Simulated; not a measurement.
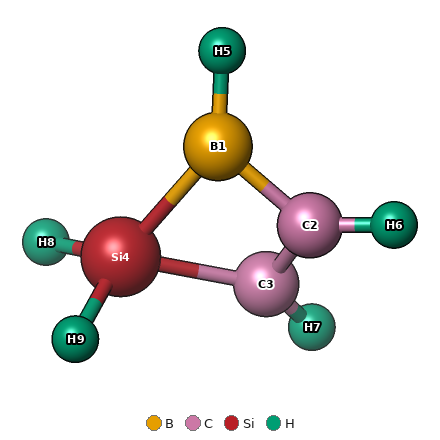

The system is C₂H₅BSi (SMILES B1C=C[SiH2]1) with the probe Li+; the picture shows it without the atoms that are moved over the map. 
- The probe is moved over a plane parallel to the molecule's main plane, 3.35 Å above it.
- First axis: x of the probe's Li atom. Second axis: y of the probe's Li atom.
- Nothing is relaxed (molecule and probe rigid).
- The scan uses a 19 × 17 grid.
- Points are written as (first, second).
- Energies: kJ/mol, counted from the lowest grid point.
- Level of theory: RKS PBE0-D4/def2-SVP.

Range: x of the probe's Li atom from −3.78 to 3.78 Å; y of the probe's Li atom from −3.36 to 3.36 Å.

### What landscape does the calculation give?

The lowest grid point is at (2.52 Å, 0.00 Å) [nearest 1 H at 2.51 Å]. A higher local minimum lies near (−0.42 Å, 1.68 Å) [nearest 1 H at 2.67 Å] (1.4 kJ/mol above the lowest at that grid point). The highest grid point, (−3.78 Å, −3.36 Å), lies 51.4 kJ/mol above the lowest. On the interpolated surface the easiest way out of the lowest well to the well at about (−0.27 Å, 1.66 Å) passes a barrier of about 3.2 kJ/mol, counted from the interpolated bottom of the well. Fitted over the points near the minimum, the curvatures are about 0.087 and 0.15 eV/Å² along the soft and the stiff direction.

```tsv
y of the probe's Li atom ↓, x of the probe's Li atom →	−3.36	−2.52	−1.68	−0.84	0.00	0.84	1.68	2.52	3.36
3.36	35.8	28.7	20.7	15.1	14.5	18.3	23.5	28.5	32.8
2.52	33.7	24.2	13.6	6.2	5.2	9.6	15.6	21.3	26.9
1.68	32.9	22.3	10.8	2.9	1.4	4.3	8.1	12.5	18.7
0.84	33.7	23.2	12.1	4.9	2.9	3.1	2.6	3.7	10.0
0.00	36.0	26.0	15.6	8.5	6.0	4.7	1.5	0.0	5.7
−0.84	39.6	31.0	21.4	14.2	11.3	10.1	7.2	5.4	10.0
−1.68	43.9	37.5	29.9	23.6	20.8	20.1	18.7	17.7	20.8
−2.52	47.9	43.9	38.8	34.4	32.2	31.6	30.9	30.5	32.0
−3.36	50.7	48.6	45.8	43.1	41.6	40.9	40.2	39.8	40.1
```

The table holds every second grid line.

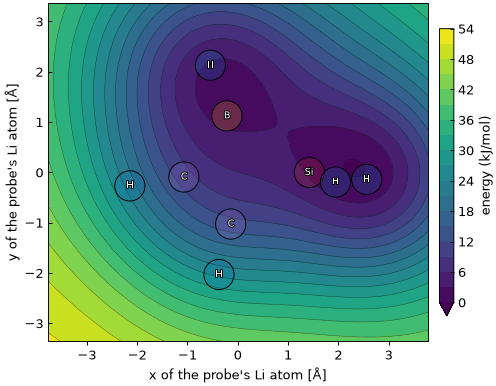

The picture shows filled contours, labelled circles for the molecule's atoms, projected on the plane. Between grid points the surface is interpolated.

Time for the 323 points that were run: 41 min on 1 thread of Arm Neoverse N1, with other jobs on the host.
